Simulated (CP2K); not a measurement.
# PM6 run of C2H6GeO (SMILES C=[C](O)[GeH3])

Aim: the energy difference between two shapes of C2H6GeO at PM6, from 2 runs. 

Program for the calculation: CP2K 2026.2.

1 further run of the same task is left out (it didn't finish).

## 1. The structure to begin with

C2H6GeO: 10 atoms, total charge 0, spin state singlet. SMILES: `C=[C](O)[GeH3]`. Geometry: a GFN2-xTB relaxation, a rough one for these elements and not checked as a minimum. This is one conformer, not always the lowest.

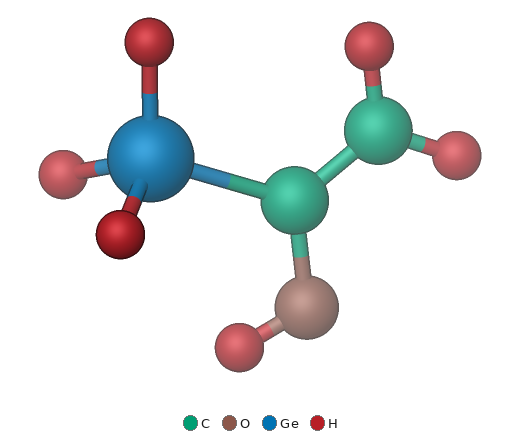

Viewed from a chosen angle; carbon teal, oxygen brown, germanium blue, hydrogen red.

## 2. Energy and forces at PM6

Input file gas.inp:

```
&GLOBAL
   PROJECT_NAME gas
   RUN_TYPE ENERGY_FORCE
   PRINT_LEVEL MEDIUM
&END GLOBAL
&FORCE_EVAL
   METHOD QUICKSTEP
   &DFT
      &QS
         METHOD PM6
         EPS_DEFAULT 1.0E-10
         &SE
            &COULOMB
               CUTOFF [angstrom] 50
               RC_RANGE [angstrom] 0
            &END COULOMB
            &EXCHANGE
               CUTOFF [angstrom] 50
               RC_RANGE [angstrom] 0
            &END EXCHANGE
         &END SE
      &END QS
      &POISSON
         PERIODIC NONE
         POISSON_SOLVER ANALYTIC
      &END POISSON
      &SCF
         SCF_GUESS ATOMIC
         EPS_SCF 1.0E-07
         MAX_SCF 40
         &OT
            MINIMIZER DIIS
            PRECONDITIONER FULL_ALL
         &END OT
         &OUTER_SCF
            EPS_SCF 1.0E-07
            MAX_SCF 8
         &END OUTER_SCF
      &END SCF
      &PRINT
         &MOMENTS
            PERIODIC F
            REFERENCE COM
            MAX_MOMENT 1
         &END MOMENTS
         &MO_CUBES
            NLUMO 3
            NHOMO -1
            WRITE_CUBE F
         &END MO_CUBES
         &HIRSHFELD OFF
         &END HIRSHFELD
      &END PRINT
   &END DFT
   &SUBSYS
      &CELL
         ABC 13.4 13.9 13.9
         PERIODIC NONE
      &END CELL
      &COORD
         C     -1.000010     1.168450    -0.655080
         C     -0.048470     0.247960    -0.558870
         O      0.709400    -0.069210    -1.653310
         Ge     0.342920    -0.717170     1.096800
         H     -1.198520     1.684210    -1.579190
         H     -1.598290     1.420300     0.201360
         H      1.360450    -0.739290    -1.416770
         H      0.125070    -2.187830     0.897290
         H     -0.490410    -0.238310     2.233240
         H      1.797840    -0.569110     1.434520
      &END COORD
      &TOPOLOGY
         &CENTER_COORDINATES
         &END CENTER_COORDINATES
      &END TOPOLOGY
   &END SUBSYS
   &PRINT
      &FORCES ON
      &END FORCES
   &END PRINT
&END FORCE_EVAL
```

The run is started by

```console
OMP_NUM_THREADS=1 cp2k.psmp -i gas.inp > gas.out 2>&1
```

The log of the run:

```text
CP2K| version string:                                       CP2K version 2026.2
[...]
 GLOBAL| Method name                                                        CP2K
[...]
 GLOBAL| Run type                                                   ENERGY_FORCE
[...]
                             - Atoms:                                         10
[...]
                             - Spherical basis functions:                     22
[...]
 Number of electrons:                                                         24
[...]
     1 OT DIIS     0.15E+00    0.0     0.36277512       -21.2899863441 -2.13E+01
[...]
     9 OT DIIS     0.15E+00    0.0     0.00000002       -25.6129429638 -6.11E-13
  *** SCF run converged in     9 steps ***
  Core-core repulsion energy [eV]:                           1429.10361086890430
  Core Hamiltonian energy [eV]:                             -1128.03201703776358
  Two-electron integral energy [eV]:                        -1996.07043302814600
  Electronic energy [eV]:                                   -2126.06723355183658
  Total energy [eV]:                                         -696.96362268293217
  Atomic reference energy [eV]:                               696.52565515480478
  Heat of formation [kcal/mol]:                               -10.09977193140373
[...]
 SE_DIPOLE| Moment [Debye]         -0.86168610       1.42486120      -1.80661309
 SE_DIPOLE| Derivative [a.u.]       0.00000000       0.00000000       0.00000000
 *** WARNING in qs_scf_post_se.F:140 :: Printing of MO cube files not ***
 *** implemented for Semi-Empirical method.                           ***
 ENERGY| Total FORCE_EVAL ( QS ) energy [hartree]            -25.612942963759131
 FORCES| Atomic forces [hartree/bohr]
 FORCES|   Atom     x               y               z               |f|
 FORCES|      1  2.73438194E-03 -2.69791931E-03  7.74643530E-04   3.91863316E-03
 FORCES|      2  3.36650496E-04 -5.07472896E-03  1.19203355E-02   1.29599616E-02
 FORCES|      3 -4.19139472E-03  5.87908524E-03 -5.41909677E-03   9.02762664E-03
 FORCES|      4  1.98134087E-03 -6.97491927E-04 -2.81183524E-03   3.50978975E-03
 FORCES|      5 -2.82988256E-03  2.81937986E-03 -4.01726170E-04   4.01478791E-03
 FORCES|      6 -5.40956997E-03  5.74074210E-03 -2.23078156E-03   8.19731380E-03
 FORCES|      7  1.08287724E-02 -7.41431219E-03 -7.14429541E-03   1.49423992E-02
 FORCES|      8 -5.02980453E-03 -1.14225173E-02 -4.89759045E-03   1.34074318E-02
 FORCES|      9 -1.02934928E-02  7.66813899E-03  9.27270198E-03   1.58347514E-02
 FORCES|     10  1.18729988E-02  5.19962354E-03  9.37644618E-04   1.29955132E-02
 FORCES| Sum    -2.56739074E-16 -3.05311332E-16 -2.49800181E-16
 FORCES| Total atomic force                                       4.70669833E-16
[...]
```

It took 1 s on 1 thread of Arm Neoverse N1, shared host; peak memory 0.14 GiB.

## 3. The distorted shape, same level

Input file mol.inp:

```
&FORCE_EVAL
    METHOD QS
    &DFT
        CHARGE 0
        MULTIPLICITY 1
        &QS
            METHOD PM6
            EPS_DEFAULT 1.0E-10
            &SE
                &COULOMB
                    CUTOFF [angstrom] 50
                    RC_RANGE [angstrom] 0
                &END
                &EXCHANGE
                    CUTOFF [angstrom] 50
                    RC_RANGE [angstrom] 0
                &END
            &END
        &END
        &POISSON
            PERIODIC NONE
            POISSON_SOLVER ANALYTIC
        &END
        &SCF
            SCF_GUESS ATOMIC
            EPS_SCF 1.0E-07
            MAX_SCF 40
            &OT ON
                MINIMIZER DIIS
                PRECONDITIONER FULL_ALL
            &END
            &OUTER_SCF
                EPS_SCF 1.0E-07
                MAX_SCF 8
            &END
        &END
        &PRINT
            &MOMENTS
                PERIODIC F
                REFERENCE COM
                MAX_MOMENT 1
            &END
            &MO_CUBES
                NLUMO 3
                NHOMO -1
                WRITE_CUBE F
            &END
            &HIRSHFELD OFF
            &END
        &END
    &END
    &SUBSYS
        &CELL
            ABC [angstrom] 13.2 13.7 13.8
            PERIODIC NONE
        &END
        &COORD
            C     -1.002000     1.111938    -0.639709
            C     -0.067417     0.243169    -0.629975
            O      0.595351    -0.096933    -1.649269
            Ge     0.459950    -0.739004     1.029326
            H     -1.269466     1.614717    -1.573157
            H     -1.593134     1.410907     0.172702
            H      1.395751    -0.770293    -1.425987
            H      0.049834    -2.123471     0.748058
            H     -0.414649    -0.276232     2.165084
            H      1.639214    -0.557946     1.614122
        &END
        &TOPOLOGY
            &CENTER_COORDINATES
            &END
        &END
    &END
    # extra output
    &PRINT
        &FORCES ON
        &END
    &END
&END
&GLOBAL
    PROJECT_NAME mol
    RUN_TYPE ENERGY_FORCE
    PRINT_LEVEL MEDIUM
&END
```

The run is started by

```console
OMP_NUM_THREADS=1 cp2k.psmp mol.inp > mol.out
```

The log of the run:

```text
CP2K| version string:                                       CP2K version 2026.2
[...]
 GLOBAL| Method name                                                        CP2K
[...]
 GLOBAL| Run type                                                   ENERGY_FORCE
[...]
                             - Atoms:                                         10
[...]
                             - Spherical basis functions:                     22
[...]
 Number of electrons:                                                         24
[...]
     1 OT DIIS     0.15E+00    0.0     0.37493194       -21.1168075992 -2.11E+01
[...]
    11 OT DIIS     0.15E+00    0.0     0.00000004       -25.5714546559 -1.52E-12
  *** SCF run converged in    11 steps ***
  Core-core repulsion energy [eV]:                           1455.78829050292552
  Core Hamiltonian energy [eV]:                             -1130.79252951928265
  Two-electron integral energy [eV]:                        -2041.66085879297543
  Electronic energy [eV]:                                   -2151.62295891577060
  Total energy [eV]:                                         -695.83466841284485
  Atomic reference energy [eV]:                               696.52565515480478
  Heat of formation [kcal/mol]:                                15.93453407666663
[...]
 SE_DIPOLE| Moment [Debye]         -1.13071798       1.40048725      -1.06690988
 SE_DIPOLE| Derivative [a.u.]       0.00000000       0.00000000       0.00000000
 *** WARNING in qs_scf_post_se.F:140 :: Printing of MO cube files not ***
 *** implemented for Semi-Empirical method.                           ***
 ENERGY| Total FORCE_EVAL ( QS ) energy [hartree]            -25.571454655923048
 FORCES| Atomic forces [hartree/bohr]
 FORCES|   Atom     x               y               z               |f|
 FORCES|      1 -5.83706252E-02  5.66735079E-02 -1.73854264E-02   8.31941671E-02
 FORCES|      2  2.18420473E-02 -3.78917721E-02  9.74027136E-02   1.06771485E-01
 FORCES|      3  7.89621411E-02 -4.65856149E-02 -8.37410940E-02   1.24168475E-01
 FORCES|      4 -8.53442852E-02  2.98034817E-03 -2.86330606E-02   9.00687607E-02
 FORCES|      5 -2.83469570E-03  2.42274262E-03  1.53366493E-03   4.03203542E-03
 FORCES|      6 -9.45259202E-03  6.04116222E-03  1.15302758E-02   1.60870879E-02
 FORCES|      7 -2.04411313E-02  1.94530769E-02 -1.54249968E-02   3.21588646E-02
 FORCES|      8 -4.50892186E-03 -2.51276014E-02 -6.56550037E-03   2.63596761E-02
 FORCES|      9 -1.62525726E-02  7.20104044E-03  9.15719099E-03   1.99963809E-02
 FORCES|     10  9.64006355E-02  1.48331102E-02  3.21262329E-02   1.02689817E-01
 FORCES| Sum    -1.38777878E-16  3.27862737E-16 -3.74700271E-16
 FORCES| Total atomic force                                       5.16869003E-16
[...]
```

Run time: 1.1 s. Hardware: 1 thread of Arm Neoverse N1, shared host; peak memory 0.14 GiB.

## 4. What came out

Level: PM6.

| quantity | value |
| --- | --- |
| first shape: total energy | -25.61294 Eh |
| first shape: dipole moment | 2.46 D |
| first shape: heat of formation at this unrelaxed shape | -10.1 kcal/mol |
| first shape: largest force on an atom | 0.814 eV/Å |
| distorted shape: total energy | -25.57145 Eh |
| distorted shape: dipole moment | 2.09 D |
| distorted shape: heat of formation at this unrelaxed shape | 15.9 kcal/mol |
| distorted shape: largest force on an atom | 6.385 eV/Å |
| energy change with the atoms displaced | 1.129 eV |

What this shows: With the atoms displaced the energy rises by 1.13 eV (109 kJ/mol). The first shape isn't relaxed at this level, so the change isn't measured from a minimum. The largest force (first shape) is 0.81 eV/Å: the shape isn't a stationary point for this species at this level.
